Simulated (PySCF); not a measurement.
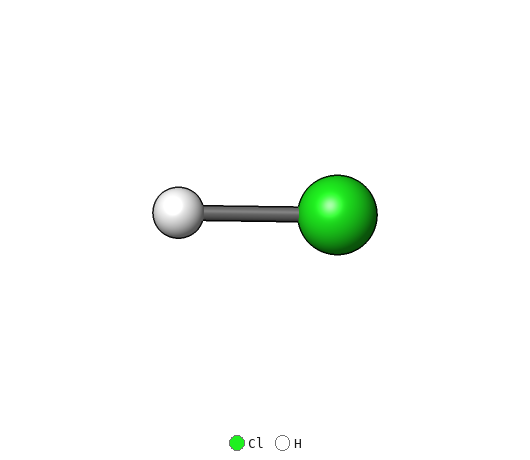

Simulated data, not a measurement (program: PySCF).

Ball-and-stick drawing of a structure. Every bond is drawn as one stick, whatever its order.

Q: Give the formula.

A: HCl, 2 atoms: 1 hydrogen and 1 chlorine.

Q: How many bonds of each kind are drawn?

A: 1 Cl–H. Sticks follow a distance rule.

Q: Which point group does it belong to?

A: C∞v.

Time and hardware: the PBE0-D4/def2-TZVP relaxation behind this (2 atoms in its input) took 2.5 s (wall time) on 4 threads of Arm Neoverse V1. The host was shared, so the time is rough.
